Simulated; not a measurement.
**What WC (Fm-3m) distorts into**

Aim: this structure of WC (Fm-3m) is to be tested for unstable modes, and one is followed downhill.

Method: DFT PBEsol, scalar-relativistic, plane waves, PAW; PAW set soft_1.

### 1. Starting point

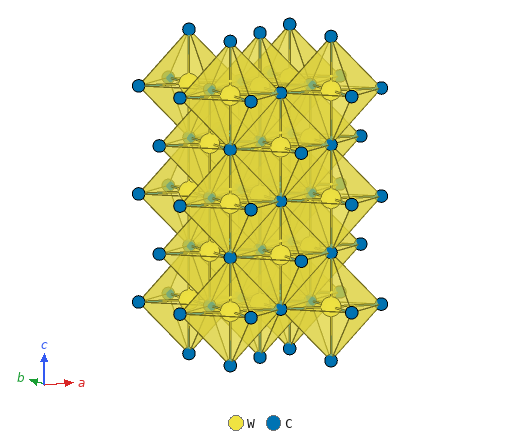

The starting structure, seen slightly off an axis (tungsten yellow, carbon blue). 1×1×2 cells are drawn. This picture shows the conventional cell, with its axes. Some periodic images of atoms are drawn too.

Structure file:

```cif
data_structure
_symmetry_space_group_name_H-M 'P 1'
_symmetry_Int_Tables_number 1
_cell_length_a 3.0728
_cell_length_b 3.0728
_cell_length_c 3.0728
_cell_angle_alpha 60.000
_cell_angle_beta 60.000
_cell_angle_gamma 60.000
_cell_volume 20.52
loop_
_atom_site_label
_atom_site_type_symbol
_atom_site_fract_x
_atom_site_fract_y
_atom_site_fract_z
_atom_site_occupancy
W1 W 0.00000 0.00000 0.00000 1
C2 C 0.50000 0.50000 0.50000 1
```

### 2. Phonons on a q mesh

The cell comes from relaxations at this level that are not shown. Stability and thermal properties need the whole zone. Linear response on a 4×4×4 q mesh gives force constants as far as a supercell of that size would.

File input.yaml:

```yaml
crystal:
  lattice:
    - [0.0, 2.1727831059, 2.1727831059]
    - [2.1727831059, 0.0, 2.1727831059]
    - [2.1727831059, 2.1727831059, 0.0]
  atoms:
    - { symbol: W, position: [0.0, 0.0, 0.0] }
    - { symbol: C, position: [0.5, 0.5, 0.5] }
kpoints:
  mp_grid: { grid: [16, 16, 16] }
hamiltonian:
  xc: pbesol
  pseudopotentials: { kind: paw, paw: { folder: soft_1 }, xc_functional: pbe }
scf:
  occupations: { method: methfessel_paxton, width: 0.2 }
output:
  eigenvalues: true
phonons:
  method: dfpt
  qmesh: [4, 4, 4]
  temperatures: { t_max: 1000, t_step: 50 }
  qpath:
    path:
      - [[0.0, 0.0, 0.0], [0.5, 0.0, 0.5], [0.625, 0.25, 0.625]]
      - [[0.375, 0.375, 0.75], [0.0, 0.0, 0.0], [0.5, 0.5, 0.5], [0.5, 0.25, 0.75], [0.5, 0.0, 0.5]]
    npoints: 10
```

Launch:

```
> dft run input.yaml --threads 4 --pin off --max-ram 10240MiB --backend cpu --events-out ev --progress --plain --runs-dir out
```

Numbers of over 12 decimals in the logs are rounded to 6 here.

What it wrote:

```text
Engine: dft, aarch64-unknown-linux-gnu
Pseudopotentials: kind: paw
Pseudopotential: W, paw, valence charge 14, recommended cutoff 420 eV (normal), soft_1/W.paw
Pseudopotential: C, paw, valence charge 4, recommended cutoff 420 eV (normal), soft_1/C.paw
Functional definition: PBEsol
  exchange = pbesol_x
  correlation = pbesol_c
Crystal: 2 atoms, lattice volume = 20.515 Å³
Basis set: ecut = 420 eV, 411 PW (Γ), exchange–correlation on 48×48×48 points (8 copies of the dense FFT grid, shifted against one another)
Bands: 13, of which v1, the nominal top of the filled ones, is band 9 counted from 1 (8 counted from 0)
Symmetry: 48 space group operations
k-points: 145 of 4096
Non-local potential: W, projectors of the file, l = 0: 3, l = 1: 2, l = 2: 2, l = 3: 1
Non-local potential: C, projectors of the file, l = 0: 2, l = 1: 2, l = 2: 1
PAW form: soft (Blöchl's): semilocal exchange-correlation on the pseudo side does not see the compensation charge
PAW frozen core: W, regenerated for the run's functional, and the local potential with it (the file was generated under x = pbe(κ = 0.804, μ = 0.219515), c = pbe(β = 0.066725))
PAW frozen core: C, regenerated for the run's functional, and the local potential with it (the file was generated under x = pbe(κ = 0.804, μ = 0.219515), c = pbe(β = 0.066725))
PAW one-centre angular grid: W, 590 points (default); XC on 64 Gauss nodes
PAW one-centre angular grid: C, 110 points (default); XC on 64 Gauss nodes
Initial density: superposition of atomic densities (chi_scale 0.1, normalization cell, long waves kept (reshape's long-wave potential 0.00 eV rms))
Initial wavefunctions: pseudopotential atomic-orbital guess
Functional: x = pbesol(κ = 0.804, μ = 0.123457), c = pbesol(β = 0.046)
SCF iter   1: F=—  HF=-10505.337926 eV  |F-HF|=—  |Δ(HF+E_count)|=         —  Δρ=1.43e-1  dr2=5.84e0  ethr=3.10e-3  ⟨swp⟩=5.0  Hψ=20444  notcnv=0
automatic band count: the SCF goes on with 17 bands, as 13 were too few: the levels above may hold too much charge
preconditioner: auto → none  [metal: Δε(μ)=0.036 eV  Ē_g=15.431 eV  σ=0.200 eV  W_gap=0.15  n_scr=8 (ndim 8)  ℏωp=25.9 eV  f_vac=0.000  D(μ)=1.17/eV (n_scr^D=14)  sad-step TF]
SCF iter   2: F=—  HF=-10504.683502 eV  |F-HF|=—  |Δ(HF+E_count)|=   6.54e-1  S|Δr|=    0.00e0  Δρ=1.08e-1  dr2=3.31e0  ethr=3.10e-3  ⟨swp⟩=2.0  Hψ=4183  notcnv=0  defer=318
SCF iter   3: F=—  HF=-10503.884426 eV  |F-HF|=—  |Δ(HF+E_count)|=   7.99e-1  S|Δr|=    0.00e0  Δρ=2.57e-2  dr2=1.83e-1  ethr=3.10e-3  ⟨swp⟩=2.2  Hψ=3654  notcnv=0  defer=318
SCF iter   4: F=—  HF=-10503.841056 eV  |F-HF|=—  |Δ(HF+E_count)|=   4.34e-2  S|Δr|=    0.00e0  Δρ=9.21e-4  dr2=1.28e-4  ethr=1.02e-3  ⟨swp⟩=1.5  Hψ=3692  notcnv=0  defer=313
SCF iter   5: F=—  HF=-10503.841107 eV  |F-HF|=—  |Δ(HF+E_count)|=   5.07e-5  S|Δr|=    0.00e0  Δρ=1.21e-4  dr2=6.77e-7  ethr=7.11e-7  ⟨swp⟩=2.1  Hψ=2985  notcnv=0  defer=313
SCF iter   6: F=—  HF=-10503.841107 eV  |F-HF|=—  |Δ(HF+E_count)|=   1.46e-7  S|Δr|=    0.00e0  Δρ=1.43e-5  dr2=2.47e-8  ethr=3.76e-9  ⟨swp⟩=2.4  Hψ=3372  notcnv=0  defer=313
SCF iter   7: F=—  HF=-10503.841107 eV  |F-HF|=—  |Δ(HF+E_count)|=   3.38e-9  S|Δr|=    0.00e0  Δρ=2.12e-6  dr2=1.10e-9  ethr=1.37e-10  ⟨swp⟩=2.4  Hψ=3111  notcnv=0  defer=313
SCF iter   8: F=—  HF=-10503.841107 eV  |F-HF|=—  |Δ(HF+E_count)|=  2.71e-10  S|Δr|=    0.00e0  Δρ=2.99e-7  dr2=1.50e-11  ethr=6.12e-12  ⟨swp⟩=2.7  Hψ=3366  notcnv=0  defer=313
SCF iter   9: F=-10503.841107 eV  HF=-10503.841107 eV  |F-HF|=1.82e-12  |Δ(HF+E_count)|=  3.64e-12  S|Δr|=    0.00e0  Δρ=4.15e-8  dr2=4.48e-13  ethr=1.00e-12  ⟨swp⟩=9.6  Hψ=10772  notcnv=0
SCF 1 converged in 9 iterations: F = -10503.841107 eV  dr2 = 4.48e-13
  greatest PAW one-centre occupation: 0.999 electrons in one spin orbital (limit 2), on the W atom at site 0 (counted from 0), in its partial waves of l = 0
Initial density: read from a saved state, or passed on in memory by an earlier SCF of this step, an earlier step, the calling program or the single point that the run made first
iter 1 solved again at ethr=5.80e-9 eV; its pass at ethr=3.10e-3 eV (dr2=1.04e-6 eV) is discarded
SCF iter   1: F=—  HF=-10503.841107 eV  |F-HF|=—  |Δ(HF+E_count)|=         —  Δρ=1.26e-7  dr2=3.02e-12  ethr=5.80e-9  ⟨swp⟩=3.2  Hψ=15087  notcnv=0
eigensolver tolerance schedule: the retry pair's looser diagonalisation over-reported the residual by 345512.77 of it (diagonalisation noise at 1.83 of the residual, at the tolerance the schedule requests for it); recorded, not acted on — ethr = c·dr2/N_el stays at c = 1.0e-1
preconditioner: auto → none  [metal: Δε(μ)=0.008 eV  Ē_g=10.052 eV  σ=0.200 eV  W_gap=0.03  n_scr=8 (ndim 8)  ℏωp=25.9 eV  f_vac=0.000  D(μ)=1.02/eV (n_scr^D=14)]
SCF iter   2: F=-10503.841107 eV  HF=-10503.841107 eV  |F-HF|=5.46e-12  |Δ(HF+E_count)|=  3.93e-10  S|Δr|=    0.00e0  Δρ=1.03e-7  dr2=2.61e-12  ethr=1.00e-12  ⟨swp⟩=5.1  Hψ=7049  notcnv=0
SCF 2 converged in 2 iterations: F = -10503.841107 eV  dr2 = 2.61e-12
phonons: the bands overlap, so this run is a metal and interpolates without the dipole-dipole term. If the crystal is really an insulator or semiconductor, its LO-TO splitting is missing
NSCF: frozen V_eff on 145 k-points
NSCF: frozen V_eff on 349 k-points
DFPT response loops at q = (0, 0, 0) (fractional): preconditioner auto → Kerker (q_TF=auto, 2.669 Å⁻¹) (partly filled bands, converged f_vac=0.000); β = 1.00, the filter's whole step (`scf.mixing.beta` (0.50) is not read by the response loops under this deck's `scf.mixing.preconditioner`; to damp them name `kerker` or `kerker_dos`, under which they read `scf.mixing.beta`, and type it under 1.00, their step now; both keys bind the ground state too); Broyden in place of MSR1
NSCF: frozen V_eff on 4352 k-points
DFPT response loops at q = (0, 0, 0.25) (fractional): mixed as the last ones told, above
NSCF: frozen V_eff on 2196 k-points
DFPT response loops at q = (0, 0, -0.5) (fractional): mixed as the last ones told, above
NSCF: frozen V_eff on 2320 k-points
DFPT response loops at q = (0, 0.25, 0.25) (fractional): mixed as the last ones told, above
NSCF: frozen V_eff on 8192 k-points
DFPT response loops at q = (0, 0.25, -0.5) (fractional): mixed as the last ones told, above
NSCF: frozen V_eff on 4352 k-points
DFPT response loops at q = (0, 0.25, -0.25) (fractional): mixed as the last ones told, above
NSCF: frozen V_eff on 1242 k-points
DFPT response loops at q = (0, -0.5, -0.5) (fractional): mixed as the last ones told, above
NSCF: frozen V_eff on 2320 k-points
DFPT response loops at q = (0.25, -0.5, -0.25) (fractional): mixed as the last ones told, above
SCF converged after 9 iterations
Stability not checked: this state was not tested for a lower state beside it, because cold or Methfessel-Paxton smearing, or corrected tetrahedra, fill the levels in a way that the test cannot read (fill_not_monotonic; see scf.lower_state_search)
Free energy (F): -10503.841107 eV
Harris-Foulkes:  -10503.841107 eV  (|F-HF|=1.82e-12)
Internal energy: -10503.841041 eV  (E = F + TS)
E sigma→0 (E₀):  -10503.841090 eV
Entropy (-TS):   -0.000066 eV (-0.033 meV/atom)
Fermi energy:    22.188170 eV
--- Per-component energies (eV) ---
  E_band       = -55.695450
  E_kinetic    = 510.913210
  E_local      = -579.003220  (includes V_loc(G=0)·N_el)
  E_nonlocal   = 0.420946
  E_hartree    = 237.085149
  E_xc         = -313.892802
  E_vxc        = -290.639504  (∫ρ·V_xc dr)
  E_paw        = -8546.978256  (= ΣΔE_a)
  E_vpaw       = -171.557354  (= ΣTr[D̂ρ^β])
  E_aug_tail   = 0.000159  (compensation charges beyond the density's cutoff)
  E_ewald      = -1812.629184
  E_core_change = 0.242958  (= ΣΔE_core)
  E_smearing   = -0.000066  (= −TS)
  E_closure    = -0.000000  (closes the sum)
  Σ components = -10503.841107   (vs F -10503.841107, Δ=0.00e0)
--- Band table (eV; the first three rows and the last of 145) ---
  k-point 0: bands = [... 5 lower, 19.2876, 19.2876, 19.2876, 21.0797, 21.0797, 21.0797, 21.1575, 21.1575, ... 4 higher]
  k-point 1: bands = [... 5 lower, 18.8773, 19.2007, 19.2007, 20.0976, 20.0976, 21.2630, 22.4496, 22.4496, ... 4 higher]
  k-point 2: bands = [... 5 lower, 17.9794, 18.4900, 18.4900, 20.0098, 20.0098, 21.5646, 23.9061, 23.9061, ... 4 higher]
  k-point 144: bands = [... 5 lower, 15.6827, 15.9616, 15.9616, 22.6645, 22.6645, 24.5577, 25.7686, 27.3383, ... 4 higher]
--- Phonons (Γ-DFPT): 2 representative perturbations + reference (Σ response iterations 6) ---
  ASR residual: 3.212e-5 → 0.000e0 eV/Å²; symmetrization residual: 6.949e-7 eV/Å²
  ASR residual per site (eV/Å²): 3.21e-5 1.02e-5
  Γ frequencies (cm⁻¹): 0.00 0.00 0.00 412.85 412.85 412.85
--- Phonons (arbitrary-q DFPT): 8 irreducible q on the 4×4×4 mesh ---
  q = [0.0000, 0.0000, 0.0000] (star 1, of the zone-centre solve; hermiticity 1.97e-7, symmetrization 2.17e-13): -0.00 -0.00 0.00 412.85 412.85 412.85
  q = [0.0000, 0.0000, 0.2500] (star 8, 2 solved perturbations on 2176 of 4096 k-point pairs; hermiticity 1.85e-7, symmetrization 3.97e-14): 63.92 63.92 136.02 550.85 550.85 619.29
  q = [0.0000, 0.0000, -0.5000] (star 4, 2 solved perturbations on 1098 of 4096 k-point pairs; hermiticity 3.39e-14, symmetrization 6.38e-14): 53.15 53.15 138.68 621.43 621.43 693.27
  q = [0.0000, 0.2500, 0.2500] (star 6, 4 solved perturbations in 3616 linear systems a pass and spin channel, the states on 1160 of 4096 k-point pairs; hermiticity 3.87e-8, symmetrization 2.25e-14): 65.46 65.46 103.54 483.75 483.75 657.79
  q = [0.0000, 0.2500, -0.5000] (star 24, 4 solved perturbations in 12544 linear systems a pass and spin channel, the states on 4096 of 4096 k-point pairs; hermiticity 1.08e-7, symmetrization 4.75e-14): -38.68 31.77 54.80 582.26 603.30 640.27
  q = [0.0000, 0.2500, -0.2500] (star 12, 4 solved perturbations in 6672 linear systems a pass and spin channel, the states on 2176 of 4096 k-point pairs; hermiticity 2.60e-8, symmetrization 1.60e-13): 59.80 72.78 130.38 506.85 644.24 675.95
  q = [0.0000, -0.5000, -0.5000] (star 3, 4 solved perturbations in 1940 linear systems a pass and spin channel, the states on 621 of 4096 k-point pairs; hermiticity 2.81e-7, symmetrization 9.57e-14): -156.04 48.79 48.79 534.08 550.31 550.31
  q = [0.2500, -0.5000, -0.2500] (star 6, 4 solved perturbations in 3498 linear systems a pass and spin channel, the states on 1160 of 4096 k-point pairs; hermiticity 7.24e-8, symmetrization 2.93e-14): -95.04 -95.04 119.06 568.38 568.38 657.05
  sum rule: each row above includes the acoustic sum rule's correction from the zone centre's row sums; it moved no ω² by more than (0.48 cm⁻¹)²
  mesh force constants: q→R imaginary residual 6.28e-18; ASR residual 3.212e-5 → 0.000e0 eV/Å²; symmetrization residual 6.217e-15 eV/Å²
  interpolated dispersion: 62 rows × 6 modes
  density of states and harmonic sums: on the 24×24×24 q-mesh, interpolated from the force constants of a 4×4×4 supercell (no non-analytic term)
  largest difference from the sums on the solved wave vectors: F 1.39e-2 eV, S 1.70e-5 and C_V 5.04e-6 eV/K
  zero-point energy: 0.120882 eV/cell   skipped modes (ω ≤ 0): 270, of them read as no rigid motion or as one in doubt: 267 (6.916e-1 modes/cell left out, lowest -156.04 cm⁻¹)   left out of the sums: 1.15e-1 of the cell's modes: C_V's classical limit lies that fraction below 3 k_B per atom; for a crystal, a wire or a layer, F and S can be off by more, and a phonons.interpolated_qmesh denser along its periods is the remedy for the sampling
```

Run time: 4.2 min. Hardware: 4 threads of Arm Neoverse V1, shared host; peak memory 3.2 GiB; 16 min of CPU time.

Numbers from this step:

| Property | Result |
| --- | --- |
| volume per atom | 10.26 Å³ |
| gap on the k-mesh | 0 eV |
| sum-rule residual before enforcement | 3.21e-5 eV/Å² |
| lowest frequency on the path | -156.0 cm⁻¹ |
| point group | m-3m |
| highest frequency on the path or at a solved wavevector | 693.3 cm⁻¹ |
| highest optical mode at the zone centre (no LO-TO term) | 412.9 cm⁻¹ |
| lowest optical zone-centre mode | 412.9 cm⁻¹ |
| lowest mode on the q mesh (acoustic modes at Γ apart) | -156.0 cm⁻¹ |

Frequencies (cm⁻¹) solved at each irreducible wavevector; negative means imaginary. Frequencies by wavevector, by row:

```tsv
q in reciprocal lattice units	star	mode 1	mode 2	mode 3	mode 4	mode 5	mode 6
0 0 0	1	0	0	0	412.9	412.9	412.9
0 0 0.25	8	63.9	63.9	136	550.9	550.9	619.3
0 0 -0.5	4	53.1	53.1	138.7	621.4	621.4	693.3
0 0.25 0.25	6	65.5	65.5	103.5	483.8	483.8	657.8
0 0.25 -0.5	24	-38.7	31.8	54.8	582.3	603.3	640.3
0 0.25 -0.25	12	59.8	72.8	130.4	506.9	644.2	676
0 -0.5 -0.5	3	-156	48.8	48.8	534.1	550.3	550.3
0.25 -0.5 -0.25	6	-95	-95	119.1	568.4	568.4	657
```

Interpolated from a 4×4×4 q mesh. Phonon branches along the path, in cm⁻¹:

```tsv
point	branch 1	branch 2	branch 3	branch 4	branch 5	branch 6
Γ	0	0	0	413	413	413
X	-156	49	49	534	550	550
U	-81	-40	52	557	601	633
jump to K	-81	-40	52	557	601	633
Γ	0	0	0	413	413	413
L	53	53	139	621	621	693
W	-95	-95	119	568	568	657
X	-156	49	49	534	550	550
```

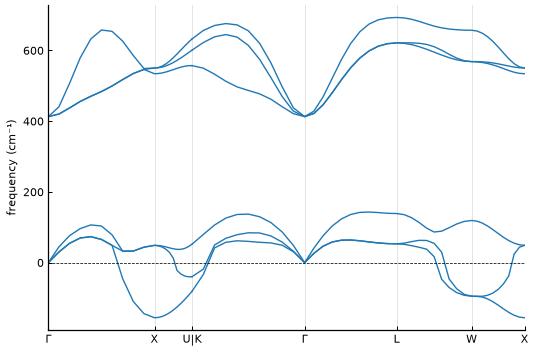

Phonon branches along the path.

Symmetry leaves 8 wavevectors to solve. The lowest mode among them, the acoustic zeros apart, lies at q = (0, -0.5, -0.5) and is imaginary, 156.0i cm⁻¹, so the energy falls along it.

### 3. The mode frozen in, largest atomic shift 0 Å

The mode followed lies at q = (0.25, -0.5, -0.25) with frequency 95.0i cm⁻¹ and is 2-fold degenerate, one of the unstable modes though not the softest. At small amplitude the distorted cell has space group no. 72 by a symmetry search on the positions. The undistorted cell that holds it gives the zero of energy on the same k mesh.

System of this step: WC. Symmetry: Fm-3m, No. 225, cubic system. The conventional cell has a = 4.346 Å, b = 4.346 Å, c = 4.346 Å, α = 90.00°, β = 90.00°, γ = 90.00°. Nearest to W lie 6 C at 2.17 Å. C has 6 W at 2.17 Å nearest. Farther neighbours are not listed.

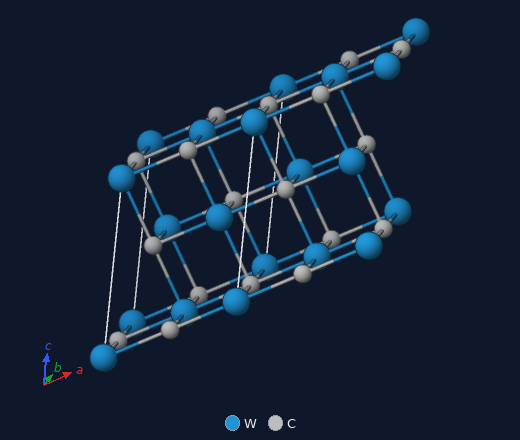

The cell of this step (tungsten blue, carbon light grey). 2×1×1 cells are drawn. Some periodic images of atoms are drawn too.

input.yaml, the sections that differ from step 2:

```yaml
crystal:
  lattice:
    - [0.0, 0.0, -4.3455662117]
    - [4.3455662117, 0.0, 0.0]
    - [2.1727831059, -4.3455662117, -2.1727831059]
  atoms:
    - { symbol: W, position: [0.5, 0.5, 0.0] }
    - { symbol: W, position: [0.0, 0.0, 0.0] }
    - { symbol: W, position: [0.25, 0.75, 0.5] }
    - { symbol: W, position: [0.75, 0.25, 0.5] }
    - { symbol: C, position: [0.5, 0.0, 0.0] }
    - { symbol: C, position: [0.0, 0.5, 0.0] }
    - { symbol: C, position: [0.25, 0.25, 0.5] }
    - { symbol: C, position: [0.75, 0.75, 0.5] }
kpoints:
  mp_grid: { grid: [10, 10, 10] }
output:
  forces: true
  stress: true
  eigenvalues: true
# hamiltonian, scf: as in step 2
# phonons: removed
```

What it wrote:

```text
[...]
Crystal: 8 atoms, lattice volume = 82.061 Å³
Basis set: ecut = 420 eV, 1591 PW (Γ), exchange–correlation on 60×60×72 points (8 copies of the dense FFT grid, shifted against one another)
Bands: 44, of which v1, the nominal top of the filled ones, is band 36 counted from 1 (35 counted from 0)
Symmetry: 64 space group operations
[...]
k-points: 102 of 1000
[...]
k-point 0: bands = [... 32 lower, 19.6424, 21.0776, 21.0788, 21.0788, 21.1584, 21.1590, 22.6647, 22.6647, ... 4 higher]
  k-point 1: bands = [... 32 lower, 19.5561, 19.5561, 21.1984, 21.3416, 21.3416, 21.8278, 21.8278, 22.7175, ... 4 higher]
  k-point 2: bands = [... 32 lower, 19.3374, 19.3374, 21.0092, 21.0092, 21.3143, 21.9571, 21.9571, 22.8438, ... 4 higher]
  k-point 101: bands = [... 32 lower, 22.2020, 22.2020, 22.6838, 22.6838, 23.0052, 23.0052, 23.0169, 23.0169, ... 4 higher]
[key lines of the parts left out:]
SCF converged after 7 iterations
Free energy (F): -42015.378682 eV
Fermi energy:    22.170602 eV
P = ⅓ Tr σ = -0.0686 GPa (-0.686 kbar)
```

The job ended after 5.5 s (4 threads; peak memory 0.56 GiB).

This step gave:

| Property | Result |
| --- | --- |
| pressure | -0.06860 GPa |
| energy from the undistorted cell | 0 meV/atom |

The run ends at a pressure of -0.07 GPa.

### 4. The mode frozen in, largest atomic shift 0.08 Å

The atoms are moved along the unstable eigenvector, the largest shift by 0.08 Å, with the cell fixed.

input.yaml, the sections that differ from step 3:

```yaml
crystal:
  lattice:
    - [0.0, 0.0, -4.3455662117]
    - [4.3455662117, 0.0, 0.0]
    - [2.1727831059, -4.3455662117, -2.1727831059]
  atoms:
    - { symbol: W, position: [0.5184095688, 0.5, 0.0] }
    - { symbol: W, position: [-0.0184095688, 0.0, 0.0] }
    - { symbol: W, position: [0.2684095688, 0.75, 0.5] }
    - { symbol: W, position: [0.7315904312, 0.25, 0.5] }
    - { symbol: C, position: [0.4834711042, 0.0, 0.0] }
    - { symbol: C, position: [0.0165288958, 0.5, 0.0] }
    - { symbol: C, position: [0.2334711042, 0.25, 0.5] }
    - { symbol: C, position: [0.7665288958, 0.75, 0.5] }
# kpoints, hamiltonian, scf, output: as in step 3
```

What it wrote:

```text
[...]
Crystal: 8 atoms, lattice volume = 82.061 Å³
Basis set: ecut = 420 eV, 1591 PW (Γ), exchange–correlation on 60×60×72 points (8 copies of the dense FFT grid, shifted against one another)
Bands: 44, of which v1, the nominal top of the filled ones, is band 36 counted from 1 (35 counted from 0)
Symmetry: 8 space group operations
[...]
k-points: 171 of 1000
[...]
k-point 0: bands = [... 32 lower, 19.6097, 20.9692, 21.0141, 21.0275, 21.1034, 21.2459, 22.5182, 22.6165, ... 4 higher]
  k-point 1: bands = [... 32 lower, 19.4949, 19.5270, 21.1101, 21.2433, 21.3566, 21.8331, 21.9310, 22.6280, ... 4 higher]
  k-point 2: bands = [... 32 lower, 19.2207, 19.3192, 20.7801, 21.0400, 21.6175, 21.8660, 21.9571, 22.8904, ... 4 higher]
  k-point 170: bands = [... 32 lower, 22.1018, 22.1018, 22.5800, 22.5800, 22.7408, 22.7408, 23.3891, 23.3891, ... 4 higher]
[key lines of the parts left out:]
SCF converged after 7 iterations
Free energy (F): -42015.418100 eV
Fermi energy:    22.053121 eV
P = ⅓ Tr σ = 0.0041 GPa (0.041 kbar)
```

Wall time 9.5 s (4 threads); peak memory 0.69 GiB; 37 s of CPU time.

Numbers from this step:

| Property | Result |
| --- | --- |
| pressure | 0.004091 GPa |
| energy from the undistorted cell | -4.8 meV/atom |

The energy, extrapolated to zero smearing, is -4.80 meV/atom against the undistorted cell.

The run ends at a pressure of 0.00 GPa, with forces up to 0.14 eV/Å.

(Part 1 of 3 ends here.)

[Logs are printed without paths, hosts, clocks, repeated set-up lines and the standing remarks that a program may print on its own settings, such as how far it seeks lower states.]

[Hosts, paths, dates, database ids (printed as entryN), source tags and the programs' standing remarks are cut or masked in the printed files.]
